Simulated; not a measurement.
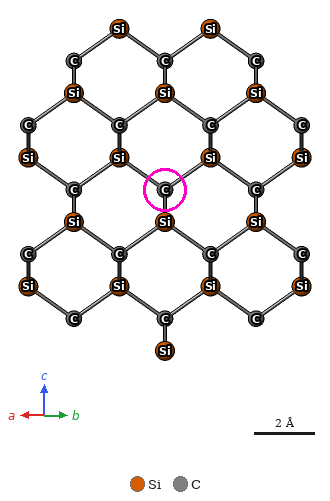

Perfect SiC. The picture is a ball-and-stick view of the atoms within 6.0 Å of one point, in a slice 3.4 Å thick across the line of sight, seen along [110].

The calculation used DFT, HSE06, PAW, plane waves. Set-up: plane-wave cutoff 420 eV; k-point mesh 1 × 1 × 1; mesh shifted by (0.25, 0.25, 0.25); collinear spin. Fermi-Dirac smearing of 0.01 eV. The axes drawn are those of the host's conventional cell.

A carbon atom is replaced by nitrogen at the ringed place, in charge state 0. The supercell has 64 sites, and the atoms are relaxed at the host's cell.

Q: Predict the relaxed surroundings of the defect.

A: In the host the C atom has 4 Si at 1.89 Å; the N atom ends with 4 Si at 1.92 Å. Of the host's atoms, a silicon atom moves furthest from its site, by 0.04 Å. The cell's net moment is 1.00 μB.

The relaxed defect, seen from the same direction:

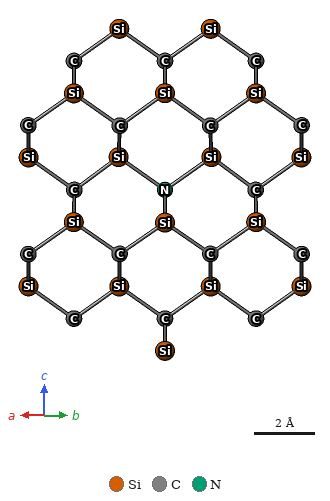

Time and hardware: the HSE06 relaxation behind this (64 atoms in its input) took 12 s (wall time) on one NVIDIA GB200 GPU, with 8 threads of Arm Neoverse V2. The machine was shared with other jobs. The program was a development build.
